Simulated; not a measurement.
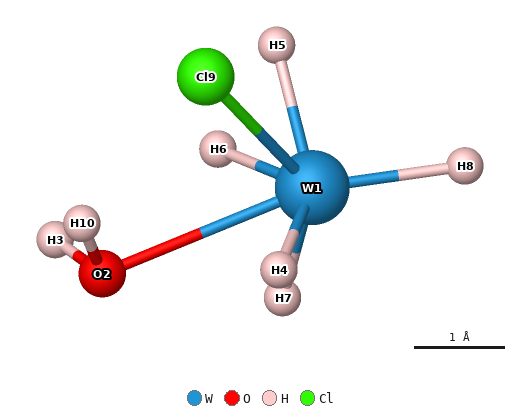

Figure 1. The structure as given in the input (ball-and-stick view, seen at a tilt; atoms are numbered from 1 in the order of the input). Sticks mark near contacts.

# Molecular dynamics of WH7ClO (part 1 of 3)

- system: WH7ClO
- method: RKS PBE/def2-SVP

It belongs to a series of runs on one base structure; here: dynamics from the highest image of the converged band. Figures and captions count atoms from 1; the log counts them from 0 in places.

Input file
```yaml
crystal:
  periodic: [false, false, false]
  atoms:
    - { symbol: W, position_ang: [0.36855, -0.168153, -0.220783] }
    - { symbol: O, position_ang: [0.083118, 0.211334, 2.280731] }
    - { symbol: H, position_ang: [-0.839828, 0.497869, 2.422846] }
    - { symbol: H, position_ang: [1.738744, -0.242526, 0.758006] }
    - { symbol: H, position_ang: [-0.444797, 1.183832, -0.782457] }
    - { symbol: H, position_ang: [-1.186601, 0.220139, 0.270662] }
    - { symbol: H, position_ang: [-0.487859, -1.426991, 0.568409] }
    - { symbol: H, position_ang: [0.568376, -0.860225, -1.810542] }
    - { symbol: Cl, position_ang: [1.381433, 2.047642, 0.343734] }
    - { symbol: H, position_ang: [0.596364, 1.054879, 2.270892] }
basis:
  gaussian: { orbitals: def2-SVP }
hamiltonian:
  xc: pbe
md:
  timestep: 0.5
  n_steps: 200
  ensemble: nve
  temperature: 300.0
  initial_velocities: maxwell_boltzmann
  seed: 11091
```

Machine: 2 threads of Arm Neoverse V1, 24 GiB of memory available, shared host.

Launch command:
```bash
dft run input.yaml --threads 2 --pin off --max-ram 3072MiB --backend cpu --events-out ev --progress --plain --runs-dir out
```

The program's output
```
Engine: dft, aarch64-unknown-linux-gnu
Functional definition: PBE
  parameter kappa = 0.804
  parameter beta = 0.06672455060314922
  exchange = pbe_x(kappa = kappa, mu = beta*pi^2/3)
  correlation = pbe_c(beta = beta)
1051 factors; their error is unknown
mean field evaluation 1: about -16490.6883 eV, gradient 4.8e1 eV
mean field evaluation 2: about -16421.4068 eV, gradient 1.6e2 eV
mean field evaluation 4: about -16491.6806 eV, gradient 3.7e1 eV
mean field evaluation 8: about -16495.1826 eV, gradient 2.8e-1 eV
mean field evaluation 16: about -16495.1333 eV, gradient 1.1e-3 eV
mean field -16495.13334875 eV, -606.1849697635 hartree, gradient 4.9e-5 eV, S^2 0.000000; 0 other end points of the search recorded, 0 dependent functions left out
the calculation of the forces begins
reference -16495.13341088 eV, -606.1849720467 hartree; 23, 23 occupied and 76, 76 virtual orbitals, 1051 factors
md step     0: t =     0.00 fs  T =   300.0 K  F+E_penalty+E_count = -16495.13334875 eV  E_kin = 0.310224 eV  conserved = -16494.82312475 eV  (32 SCF iters)
these checks for a lower state are left out or cut short: starts, cluster_reference, orbital_swaps, neighbouring_geometries, increment
1051 factors; their error is unknown
mean field -16495.12917643 eV, -606.1848164336 hartree, gradient 1.2e-5 eV, S^2 0.000000; 0 other end points of the search recorded, 0 dependent functions left out
the calculation of the forces begins
reference -16495.12923861 eV, -606.1848187188 hartree; 23, 23 occupied and 76, 76 virtual orbitals, 1051 factors
md step     1: t =     0.50 fs  T =   296.0 K  F+E_penalty+E_count = -16495.12917643 eV  E_kin = 0.306083 eV  conserved = -16494.82309342 eV  (34 SCF iters)
[... from here on the SCF iterations and repeated set-up lines of each step are left out, up to the last step ...]
md step     2: t =     1.00 fs  T =   284.4 K  F+E_penalty+E_count = -16495.11704084 eV  E_kin = 0.294045 eV  conserved = -16494.82299601 eV  (34 SCF iters)
md step     3: t =     1.50 fs  T =   266.6 K  F+E_penalty+E_count = -16495.09850171 eV  E_kin = 0.275656 eV  conserved = -16494.82284541 eV  (33 SCF iters)
md step     4: t =     2.00 fs  T =   244.9 K  F+E_penalty+E_count = -16495.07595433 eV  E_kin = 0.253290 eV  conserved = -16494.82266421 eV  (33 SCF iters)
md step     5: t =     2.50 fs  T =   222.2 K  F+E_penalty+E_count = -16495.05227247 eV  E_kin = 0.229792 eV  conserved = -16494.82248055 eV  (34 SCF iters)
md step     6: t =     3.00 fs  T =   201.2 K  F+E_penalty+E_count = -16495.03035976 eV  E_kin = 0.208035 eV  conserved = -16494.82232438 eV  (34 SCF iters)
md step     7: t =     3.50 fs  T =   184.2 K  F+E_penalty+E_count = -16495.01268206 eV  E_kin = 0.190461 eV  conserved = -16494.82222073 eV  (33 SCF iters)
md step     8: t =     4.00 fs  T =   172.8 K  F+E_penalty+E_count = -16495.00087576 eV  E_kin = 0.178691 eV  conserved = -16494.82218485 eV  (32 SCF iters)
md step     9: t =     4.50 fs  T =   167.6 K  F+E_penalty+E_count = -16494.99551306 eV  E_kin = 0.173295 eV  conserved = -16494.82221819 eV  (34 SCF iters)
md step    10: t =     5.00 fs  T =   168.0 K  F+E_penalty+E_count = -16494.99607536 eV  E_kin = 0.173766 eV  conserved = -16494.82230927 eV  (34 SCF iters)
md step    11: t =     5.50 fs  T =   172.8 K  F+E_penalty+E_count = -16495.00112703 eV  E_kin = 0.178689 eV  conserved = -16494.82243761 eV  (34 SCF iters)
md step    12: t =     6.00 fs  T =   179.9 K  F+E_penalty+E_count = -16495.00863162 eV  E_kin = 0.186053 eV  conserved = -16494.82257896 eV  (33 SCF iters)
md step    13: t =     6.50 fs  T =   187.2 K  F+E_penalty+E_count = -16495.01632608 eV  E_kin = 0.193615 eV  conserved = -16494.82271139 eV  (33 SCF iters)
md step    14: t =     7.00 fs  T =   192.7 K  F+E_penalty+E_count = -16495.02207022 eV  E_kin = 0.199252 eV  conserved = -16494.82281798 eV  (34 SCF iters)
md step    15: t =     7.50 fs  T =   194.6 K  F+E_penalty+E_count = -16495.02412336 eV  E_kin = 0.201236 eV  conserved = -16494.82288758 eV  (33 SCF iters)
md step    16: t =     8.00 fs  T =   191.9 K  F+E_penalty+E_count = -16495.02133292 eV  E_kin = 0.198419 eV  conserved = -16494.82291390 eV  (33 SCF iters)
md step    17: t =     8.50 fs  T =   184.1 K  F+E_penalty+E_count = -16495.01324451 eV  E_kin = 0.190350 eV  conserved = -16494.82289494 eV  (33 SCF iters)
md step    18: t =     9.00 fs  T =   171.5 K  F+E_penalty+E_count = -16495.00014438 eV  E_kin = 0.177313 eV  conserved = -16494.82283145 eV  (33 SCF iters)
md step    19: t =     9.50 fs  T =   155.0 K  F+E_penalty+E_count = -16494.98304180 eV  E_kin = 0.160313 eV  conserved = -16494.82272922 eV  (49 SCF iters)
md step    20: t =    10.00 fs  T =   136.3 K  F+E_penalty+E_count = -16494.96357665 eV  E_kin = 0.140978 eV  conserved = -16494.82259837 eV  (33 SCF iters)
md step    21: t =    10.50 fs  T =   117.4 K  F+E_penalty+E_count = -16494.94384685 eV  E_kin = 0.121392 eV  conserved = -16494.82245490 eV  (32 SCF iters)
md step    22: t =    11.00 fs  T =   100.4 K  F+E_penalty+E_count = -16494.92614982 eV  E_kin = 0.103831 eV  conserved = -16494.82231845 eV  (35 SCF iters)
md step    23: t =    11.50 fs  T =    87.5 K  F+E_penalty+E_count = -16494.91266422 eV  E_kin = 0.090454 eV  conserved = -16494.82220999 eV  (33 SCF iters)
md step    24: t =    12.00 fs  T =    80.2 K  F+E_penalty+E_count = -16494.90511618 eV  E_kin = 0.082968 eV  conserved = -16494.82214787 eV  (35 SCF iters)
md step    25: t =    12.50 fs  T =    79.6 K  F+E_penalty+E_count = -16494.90449282 eV  E_kin = 0.082349 eV  conserved = -16494.82214338 eV  (34 SCF iters)
md step    26: t =    13.00 fs  T =    85.7 K  F+E_penalty+E_count = -16494.91086517 eV  E_kin = 0.088666 eV  conserved = -16494.82219871 eV  (35 SCF iters)
md step    27: t =    13.50 fs  T =    97.7 K  F+E_penalty+E_count = -16494.92335845 eV  E_kin = 0.101053 eV  conserved = -16494.82230582 eV  (34 SCF iters)
md step    28: t =    14.00 fs  T =   113.9 K  F+E_penalty+E_count = -16494.94027729 eV  E_kin = 0.117828 eV  conserved = -16494.82244898 eV  (34 SCF iters)
md step    29: t =    14.50 fs  T =   132.2 K  F+E_penalty+E_count = -16494.95935320 eV  E_kin = 0.136745 eV  conserved = -16494.82260803 eV  (35 SCF iters)
md step    30: t =    15.00 fs  T =   150.2 K  F+E_penalty+E_count = -16494.97806217 eV  E_kin = 0.155300 eV  conserved = -16494.82276226 eV  (34 SCF iters)
md step    31: t =    15.50 fs  T =   165.4 K  F+E_penalty+E_count = -16494.99395568 eV  E_kin = 0.171063 eV  conserved = -16494.82289264 eV  (34 SCF iters)
md step    32: t =    16.00 fs  T =   176.0 K  F+E_penalty+E_count = -16495.00496628 eV  E_kin = 0.181983 eV  conserved = -16494.82298309 eV  (34 SCF iters)
md step    33: t =    16.50 fs  T =   180.5 K  F+E_penalty+E_count = -16495.00966628 eV  E_kin = 0.186645 eV  conserved = -16494.82302151 eV  (33 SCF iters)
md step    34: t =    17.00 fs  T =   178.4 K  F+E_penalty+E_count = -16495.00746620 eV  E_kin = 0.184466 eV  conserved = -16494.82300021 eV  (33 SCF iters)
md step    35: t =    17.50 fs  T =   170.0 K  F+E_penalty+E_count = -16494.99873682 eV  E_kin = 0.175819 eV  conserved = -16494.82291759 eV  (33 SCF iters)
md step    36: t =    18.00 fs  T =   156.7 K  F+E_penalty+E_count = -16494.98482407 eV  E_kin = 0.162043 eV  conserved = -16494.82278119 eV  (34 SCF iters)
md step    37: t =    18.50 fs  T =   140.5 K  F+E_penalty+E_count = -16494.96791788 eV  E_kin = 0.145308 eV  conserved = -16494.82260948 eV  (34 SCF iters)
md step    38: t =    19.00 fs  T =   124.1 K  F+E_penalty+E_count = -16494.95075301 eV  E_kin = 0.128322 eV  conserved = -16494.82243068 eV  (34 SCF iters)
md step    39: t =    19.50 fs  T =   110.1 K  F+E_penalty+E_count = -16494.93616378 eV  E_kin = 0.113886 eV  conserved = -16494.82227758 eV  (33 SCF iters)
md step    40: t =    20.00 fs  T =   101.0 K  F+E_penalty+E_count = -16494.92657158 eV  E_kin = 0.104392 eV  conserved = -16494.82217957 eV  (34 SCF iters)
md step    41: t =    20.50 fs  T =    98.0 K  F+E_penalty+E_count = -16494.92352779 eV  E_kin = 0.101373 eV  conserved = -16494.82215441 eV  (34 SCF iters)
md step    42: t =    21.00 fs  T =   101.8 K  F+E_penalty+E_count = -16494.92743568 eV  E_kin = 0.105232 eV  conserved = -16494.82220383 eV  (35 SCF iters)
md step    43: t =    21.50 fs  T =   111.4 K  F+E_penalty+E_count = -16494.93752284 eV  E_kin = 0.115209 eV  conserved = -16494.82231370 eV  (34 SCF iters)
md step    44: t =    22.00 fs  T =   125.3 K  F+E_penalty+E_count = -16494.95205767 eV  E_kin = 0.129598 eV  conserved = -16494.82245950 eV  (35 SCF iters)
md step    45: t =    22.50 fs  T =   141.3 K  F+E_penalty+E_count = -16494.96872779 eV  E_kin = 0.146114 eV  conserved = -16494.82261395 eV  (33 SCF iters)
md step    46: t =    23.00 fs  T =   157.0 K  F+E_penalty+E_count = -16494.98506610 eV  E_kin = 0.162312 eV  conserved = -16494.82275371 eV  (33 SCF iters)
md step    47: t =    23.50 fs  T =   170.2 K  F+E_penalty+E_count = -16494.99882308 eV  E_kin = 0.175961 eV  conserved = -16494.82286231 eV  (33 SCF iters)
md step    48: t =    24.00 fs  T =   179.2 K  F+E_penalty+E_count = -16495.00823211 eV  E_kin = 0.185301 eV  conserved = -16494.82293110 eV  (33 SCF iters)
md step    49: t =    24.50 fs  T =   183.0 K  F+E_penalty+E_count = -16495.01215908 eV  E_kin = 0.189202 eV  conserved = -16494.82295675 eV  (34 SCF iters)
md step    50: t =    25.00 fs  T =   181.1 K  F+E_penalty+E_count = -16495.01016573 eV  E_kin = 0.187227 eV  conserved = -16494.82293912 eV  (34 SCF iters)
md step    51: t =    25.50 fs  T =   173.7 K  F+E_penalty+E_count = -16495.00251909 eV  E_kin = 0.179639 eV  conserved = -16494.82287988 eV  (34 SCF iters)
md step    52: t =    26.00 fs  T =   161.9 K  F+E_penalty+E_count = -16494.99016709 eV  E_kin = 0.167385 eV  conserved = -16494.82278240 eV  (34 SCF iters)
md step    53: t =    26.50 fs  T =   147.0 K  F+E_penalty+E_count = -16494.97467677 eV  E_kin = 0.152023 eV  conserved = -16494.82265405 eV  (34 SCF iters)
md step    54: t =    27.00 fs  T =   131.1 K  F+E_penalty+E_count = -16494.95810860 eV  E_kin = 0.135601 eV  conserved = -16494.82250780 eV  (34 SCF iters)
md step    55: t =    27.50 fs  T =   116.5 K  F+E_penalty+E_count = -16494.94280119 eV  E_kin = 0.120438 eV  conserved = -16494.82236306 eV  (34 SCF iters)
md step    56: t =    28.00 fs  T =   105.2 K  F+E_penalty+E_count = -16494.93105954 eV  E_kin = 0.108816 eV  conserved = -16494.82224323 eV  (34 SCF iters)
md step    57: t =    28.50 fs  T =    99.2 K  F+E_penalty+E_count = -16494.92478354 eV  E_kin = 0.102612 eV  conserved = -16494.82217106 eV  (34 SCF iters)
md step    58: t =    29.00 fs  T =    99.6 K  F+E_penalty+E_count = -16494.92511279 eV  E_kin = 0.102950 eV  conserved = -16494.82216229 eV  (34 SCF iters)
md step    59: t =    29.50 fs  T =   106.3 K  F+E_penalty+E_count = -16494.93218340 eV  E_kin = 0.109963 eV  conserved = -16494.82222071 eV  (34 SCF iters)
md step    60: t =    30.00 fs  T =   118.7 K  F+E_penalty+E_count = -16494.94507152 eV  E_kin = 0.122735 eV  conserved = -16494.82233683 eV  (34 SCF iters)
md step    61: t =    30.50 fs  T =   134.9 K  F+E_penalty+E_count = -16494.96194332 eV  E_kin = 0.139453 eV  conserved = -16494.82249065 eV  (34 SCF iters)
md step    62: t =    31.00 fs  T =   152.5 K  F+E_penalty+E_count = -16494.98036896 eV  E_kin = 0.157712 eV  conserved = -16494.82265697 eV  (32 SCF iters)
md step    63: t =    31.50 fs  T =   169.1 K  F+E_penalty+E_count = -16494.99771871 eV  E_kin = 0.174907 eV  conserved = -16494.82281127 eV  (33 SCF iters)
md step    64: t =    32.00 fs  T =   182.4 K  F+E_penalty+E_count = -16495.01155393 eV  E_kin = 0.188621 eV  conserved = -16494.82293302 eV  (34 SCF iters)
md step    65: t =    32.50 fs  T =   190.5 K  F+E_penalty+E_count = -16495.01995559 eV  E_kin = 0.196948 eV  conserved = -16494.82300768 eV  (34 SCF iters)
md step    66: t =    33.00 fs  T =   192.2 K  F+E_penalty+E_count = -16495.02176247 eV  E_kin = 0.198737 eV  conserved = -16494.82302570 eV  (33 SCF iters)
md step    67: t =    33.50 fs  T =   187.4 K  F+E_penalty+E_count = -16495.01672014 eV  E_kin = 0.193737 eV  conserved = -16494.82298341 eV  (32 SCF iters)
md step    68: t =    34.00 fs  T =   176.6 K  F+E_penalty+E_count = -16495.00553663 eV  E_kin = 0.182653 eV  conserved = -16494.82288359 eV  (33 SCF iters)
md step    69: t =    34.50 fs  T =   161.6 K  F+E_penalty+E_count = -16494.98983264 eV  E_kin = 0.167096 eV  conserved = -16494.82273649 eV  (33 SCF iters)
md step    70: t =    35.00 fs  T =   144.5 K  F+E_penalty+E_count = -16494.97196556 eV  E_kin = 0.149403 eV  conserved = -16494.82256235 eV  (33 SCF iters)
md step    71: t =    35.50 fs  T =   128.0 K  F+E_penalty+E_count = -16494.95470846 eV  E_kin = 0.132320 eV  conserved = -16494.82238865 eV  (34 SCF iters)
md step    72: t =    36.00 fs  T =   114.7 K  F+E_penalty+E_count = -16494.94081184 eV  E_kin = 0.118565 eV  conserved = -16494.82224686 eV  (35 SCF iters)
md step    73: t =    36.50 fs  T =   106.7 K  F+E_penalty+E_count = -16494.93251614 eV  E_kin = 0.110352 eV  conserved = -16494.82216399 eV  (35 SCF iters)
md step    74: t =    37.00 fs  T =   105.4 K  F+E_penalty+E_count = -16494.93113224 eV  E_kin = 0.108977 eV  conserved = -16494.82215537 eV  (34 SCF iters)
md step    75: t =    37.50 fs  T =   110.8 K  F+E_penalty+E_count = -16494.93680378 eV  E_kin = 0.114584 eV  conserved = -16494.82221980 eV  (34 SCF iters)
md step    76: t =    38.00 fs  T =   122.0 K  F+E_penalty+E_count = -16494.94852170 eV  E_kin = 0.126181 eV  conserved = -16494.82234072 eV  (33 SCF iters)
md step    77: t =    38.50 fs  T =   137.2 K  F+E_penalty+E_count = -16494.96437942 eV  E_kin = 0.141888 eV  conserved = -16494.82249122 eV  (31 SCF iters)
md step    78: t =    39.00 fs  T =   154.1 K  F+E_penalty+E_count = -16494.98198802 eV  E_kin = 0.159346 eV  conserved = -16494.82264248 eV  (33 SCF iters)
md step    79: t =    39.50 fs  T =   170.4 K  F+E_penalty+E_count = -16494.99892958 eV  E_kin = 0.176159 eV  conserved = -16494.82277014 eV  (31 SCF iters)
md step    80: t =    40.00 fs  T =   184.0 K  F+E_penalty+E_count = -16495.01314314 eV  E_kin = 0.190284 eV  conserved = -16494.82285889 eV  (31 SCF iters)
md step    81: t =    40.50 fs  T =   193.7 K  F+E_penalty+E_count = -16495.02317837 eV  E_kin = 0.200276 eV  conserved = -16494.82290220 eV  (32 SCF iters)
md step    82: t =    41.00 fs  T =   198.6 K  F+E_penalty+E_count = -16495.02831011 eV  E_kin = 0.205410 eV  conserved = -16494.82290060 eV  (32 SCF iters)
md step    83: t =    41.50 fs  T =   198.9 K  F+E_penalty+E_count = -16495.02854107 eV  E_kin = 0.205683 eV  conserved = -16494.82285850 eV  (32 SCF iters)
md step    84: t =    42.00 fs  T =   195.1 K  F+E_penalty+E_count = -16495.02453538 eV  E_kin = 0.201754 eV  conserved = -16494.82278181 eV  (32 SCF iters)
md step    85: t =    42.50 fs  T =   188.4 K  F+E_penalty+E_count = -16495.01751688 eV  E_kin = 0.194838 eV  conserved = -16494.82267854 eV  (33 SCF iters)
md step    86: t =    43.00 fs  T =   180.4 K  F+E_penalty+E_count = -16495.00914045 eV  E_kin = 0.186583 eV  conserved = -16494.82255783 eV  (33 SCF iters)
md step    87: t =    43.50 fs  T =   173.0 K  F+E_penalty+E_count = -16495.00133549 eV  E_kin = 0.178904 eV  conserved = -16494.82243183 eV  (33 SCF iters)
md step    88: t =    44.00 fs  T =   168.1 K  F+E_penalty+E_count = -16494.99610621 eV  E_kin = 0.173790 eV  conserved = -16494.82231585 eV  (32 SCF iters)
md step    89: t =    44.50 fs  T =   167.4 K  F+E_penalty+E_count = -16494.99528755 eV  E_kin = 0.173061 eV  conserved = -16494.82222696 eV  (32 SCF iters)
```

Cost: the PBE/def2-SVP dynamics run behind this (10 atoms in its input) took 7 min (wall time) on 2 threads of Arm Neoverse V1. The machine was shared, so the time is rough. The program was a development build.
